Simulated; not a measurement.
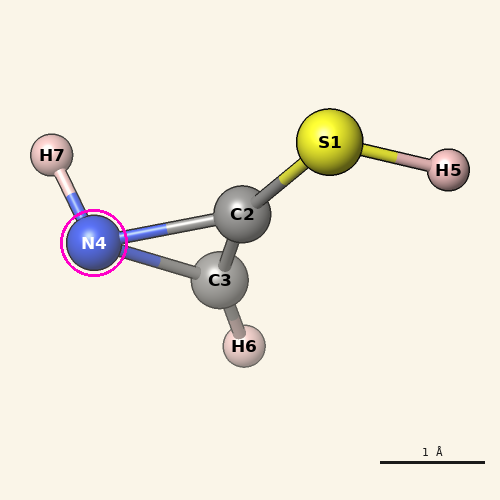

(Drawn from a calculation with the program.)

Orthographic view. Distant atoms are faded towards the background colour. Geometry: relaxed with PBE0-D4/def2-TZVP with one coordinate held away from its value at the minimum.

### Which atoms are bonded to the circled atom?

The circled atom is N4; it is bonded to C2, C3, H7.

### Which two atoms are farthest apart in space?

H5 and H7, 4.13 Å.

### What is the shortest path along bonds from the circled atom to H5?

N4–C2–S1–H5, 3 bonds; through space the two are 3.67 Å apart.

### Of C2 and C3, which is nearer the viewer?

C2; the bond to C3 points away from the viewer, so it looks shorter than its 1.28 Å.

Run time: the run behind this (7 atoms in its input) took 13 s on 2 threads (processor not recorded). The program was a development build.
